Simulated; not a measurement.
```yaml
crystal:
  lattice:
    - [3.89298, 0.00000, 0.00000]
    - [0.00000, 3.89298, 0.00000]
    - [0.00000, 0.00000, 10.20378]
  atoms:
    - { symbol: Lu, position: [0.50000, 0.00000, 0.10467] }
    - { symbol: Lu, position: [0.00000, 0.50000, 0.89533] }
    - { symbol: O, position: [0.00000, 0.00000, 0.00000] }
    - { symbol: O, position: [0.50000, 0.50000, 0.00000] }
    - { symbol: I, position: [0.50000, 0.00000, 0.70738] }
    - { symbol: I, position: [0.00000, 0.50000, 0.29262] }
```

Space group P4/nmm; a generated structure, not necessarily the stable one; built by placing these elements on a known structure type; Hubbard U of 4 eV on O p only.

All numbers below come from an electronic-structure code, DFT PBE+U, scalar-relativistic, plane waves, PAW.

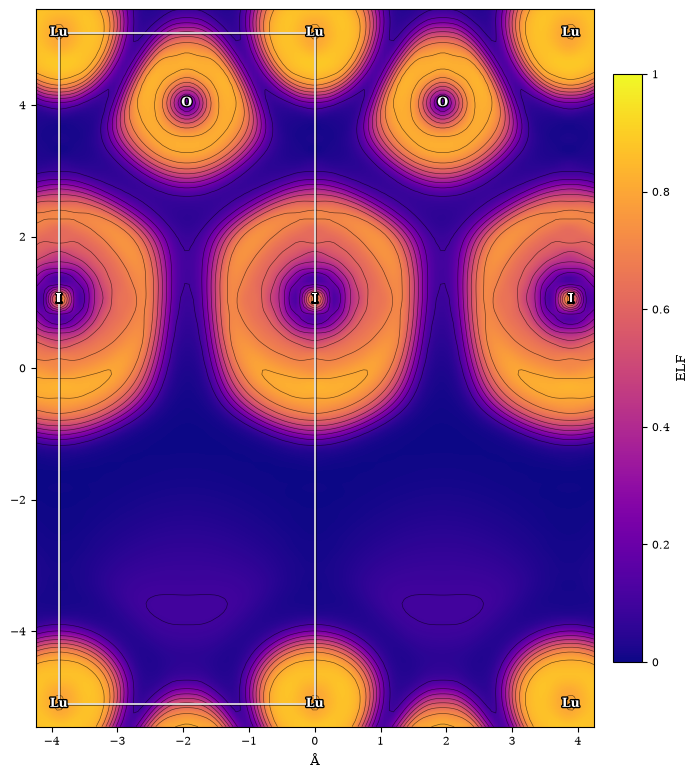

LuIO. ELF on the (010) plane of the conventional cell.

In a PAW calculation such maps are meaningful between the atoms, not at the nuclei.

### What do the fields say about this system?

The section cuts through Lu, O and I sites. Lu–O (2.22 Å): the ELF peaks at about 0.85 in the valence shell of O, 0.6 Å from its nucleus, and drops to about 0.15 between the two atoms (no localised pair shows between them). The features right at Lu lie inside the PAW spheres, where the map follows smoothed inner orbitals and isn't to be read closely.

### Does the calculation make it a metal, or give it a gap?

It is gapped, with a Kohn–Sham gap of 3.3 eV on the k-point mesh, an upper bound to the gap of this method.

Cost: the PBE+U cell relaxation behind this (6 atoms in its input) needed 15 s on 8 threads of Intel Xeon 6975P-C (Granite Rapids), with a peak memory of 0.93 GiB. Launch command: `dft run input.yaml --threads 8 --pin off --max-ram 14336MiB --backend cpu --events-out ev --progress --plain --runs-dir out`. The host was shared, and the program was a development build.
